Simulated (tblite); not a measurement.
# C4H11NO3Si: the cost of one run

The runs use tblite 0.8.0 and PySCF 2.14.0, with density-fitted response routines of our own; the level of theory stands in each step. All values are computed, except where a source is named. Atoms count from 0, in the outputs and in this text.

## 1. Starting geometry

20 atoms, charge 0, multiplicity 1; geometry from: force field or distance geometry start.

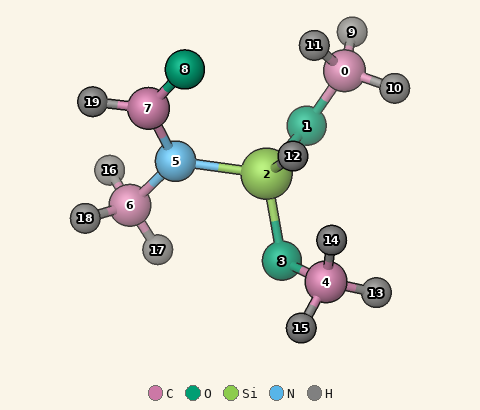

As it starts; carbon pink, oxygen teal, silicon green, nitrogen blue, hydrogen grey, atoms numbered.

## 2. Optimising the geometry with GFN2-xTB

What the job is given:

```
{"job": {"kind": "relax", "xc": "GFN2-xTB", "basis": "xTB"}, "charge": 0, "multiplicity": 1}
C     -2.252600    -1.566100    -0.060400
O     -1.357200    -0.922200    -0.945100
Si    -0.322400     0.143100    -0.084300
O     -0.286200     1.657700    -0.944500
C     -0.960800     2.549600    -0.074800
N      1.346500    -0.451800     0.039100
C      2.329800    -0.107700    -0.999600
C      1.704300    -1.248900     1.172200
O      0.909800    -1.572800     2.075500
H     -2.611200    -2.481500    -0.599500
H     -3.099800    -0.907100     0.234800
H     -1.727300    -1.893700     0.875500
H     -0.796400     0.364400     1.324200
H     -1.898900     2.814600    -0.577300
H     -1.183300     2.059700     0.888400
H     -0.274700     3.414400     0.078800
H      2.514600    -1.070700    -1.550700
H      1.957100     0.687000    -1.634700
H      3.270600     0.142800    -0.445400
H      2.732800    -1.600100     1.224800
```

Started as:

```bash
$ OMP_NUM_THREADS=1 python probes_run.py task.json out
```

The driver reads the jobs from task.json and runs them one after another.

**Question.** How long does this first job take on 1 thread of Arm Neoverse V1, shared host, and how much memory does it need?

About 1.4 s, with a peak of 0.18 GiB.
